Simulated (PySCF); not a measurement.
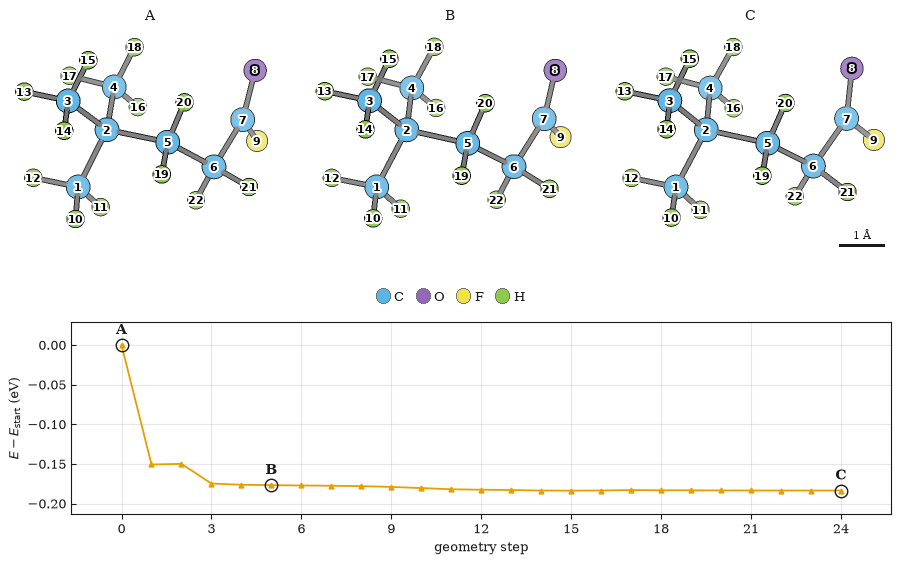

Frames of a relaxation of C$_{7}$H$_{13}$FO, marked on the history of the run. A ball-and-stick model, seen at a tilt.

The start comes from GFN2-xTB. Its atoms were then displaced at random by about 0.01 Å.

Level of theory: PBE0-D3(BJ)/def2-SVP geometry optimisation, gas phase in PySCF 2.14.0, density-fitted response routines. 

### Describe the path.

F9 moves most after the best rigid fit: 0.43 Å. By element the largest moves are F 0.43 Å, H 0.17 Å, O 0.10 Å, C 0.10 Å. Near-neighbour distances that change, for instance: C1–H11 1.056 → 1.102 Å, C7–F9 1.367 → 1.343 Å, C1–H12 1.084 → 1.101 Å, C2–C3 1.547 → 1.530 Å. Among the angles between lasting bonds that change: H16–C4–H18 111.8° → 107.8°, H21–C6–H22 108.2° → 104.9°, C2–C4–H17 107.4° → 110.3°. Over 24 geometry steps the energy falls by 0.183 eV. Cost: 6.5 min on 1 thread of Arm Neoverse V2, on a shared host. From step 0 to 5: F9 moves most (0.12 Å), energy −0.177 eV. From step 5 to 24: F9 moves most (0.35 Å), energy −0.007 eV.
